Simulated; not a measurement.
## Electronic structure of CH5NOSi in real space

```xyz
9

N     0.4911    1.3709   -0.6080
C     0.5829    0.0137   -0.5176
O     1.3902   -0.6425   -1.1558
Si   -0.6097   -0.9422    0.6720
H     1.1240    1.8595   -1.2365
H    -0.1817    1.9074   -0.0760
H    -1.3828   -1.9101   -0.1512
H     0.2311   -1.6677    1.6616
H    -1.5565   -0.0353    1.3941
```

Computed with RKS B3LYP/def2-SVP.

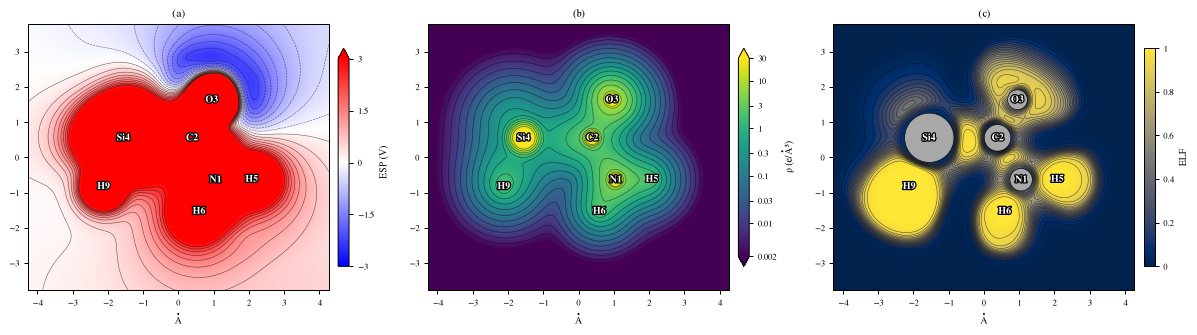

Figure 1. (a) molecular electrostatic potential; (b) electron density; (c) electron localisation function on the plane of atoms O3, C2 and Si4. Grey discs cover the atomic cores in the ELF map.

> Describe what can be read from this map.

The section cuts through N, C, O, Si and H sites. C–O (1.22 Å): ρ is about 3.2 e/Å³ halfway; the ELF peaks at about 0.85 between the atoms: a multiple bond. C–N (1.36 Å): the density is about 2.3 e/Å³ at the midpoint; the ELF peaks at about 0.95 between the atoms, as expected for localised, covalent bonding. C–Si (1.94 Å): ρ at the midpoint is about 0.9 e/Å³; the ELF peaks at about 1 between the atoms, as expected for a shared electron pair. N–H (1.01 Å): the density is about 2.8 e/Å³ at the midpoint; the ELF climbs to about 1 towards the hydrogen, as it does in any bond to H (a covalent bond by its length). Si–H (1.50 Å): ρ at the midpoint is about 0.75 e/Å³; the ELF climbs to about 1 towards the hydrogen. The ELF also peaks beside O3, away from the bonds: lone-pair regions. In this plane, outside the dense part of the molecule, the potential is most negative (−2.4 V) near O3.

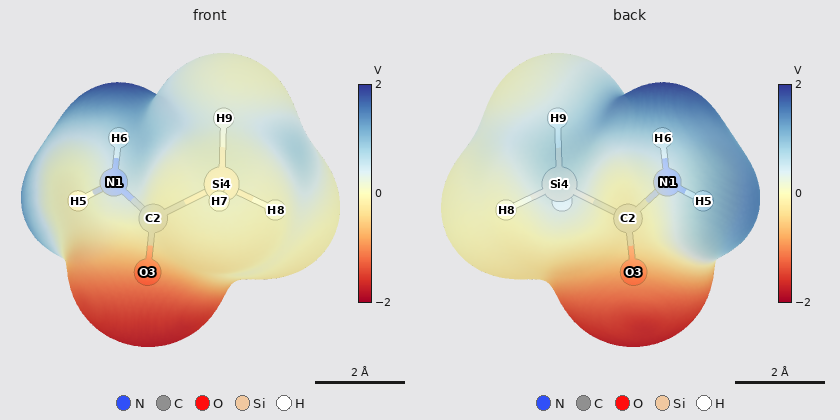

Figure 2. The molecular electrostatic potential painted on the density surface at 0.001 e/bohr³, seen from the front and from behind; the colour scale runs from red (negative) to blue (positive).

> Which sites attract a positive test charge, and which a negative one?

A positive charge is drawn to the negative regions and a negative charge to the positive ones. The most negative region (about −1.8 V) lies over O3, the most positive (about +1.9 V) over H6. O3 is a likely acceptor of a hydrogen bond.

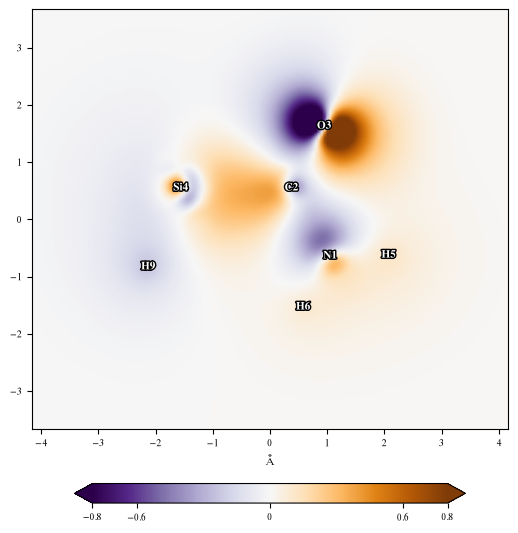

Figure 3. The HOMO on the plane of atoms N1, C2 and O3 (values in Å⁻³ᐟ²; the overall sign is arbitrary).

> Describe this orbital and give its energy.

By Hirshfeld shares it lies mainly on O3 (about 60 %), C2 (about 15 %), Si4 (about 15 %) and N1 (about 5 %). Its energy is −6.65 eV.

Run time: the B3LYP/def2-SVP relaxation behind this (9 atoms in its input) took 12 s on 2 threads of Arm Neoverse V1, with a peak memory of 0.16 GiB. The command was `dft run input.yaml --threads 2 --pin off --max-ram 3072MiB --backend cpu --events-out ev --progress --plain --runs-dir out`. The host was shared with other jobs. The program was a development build.
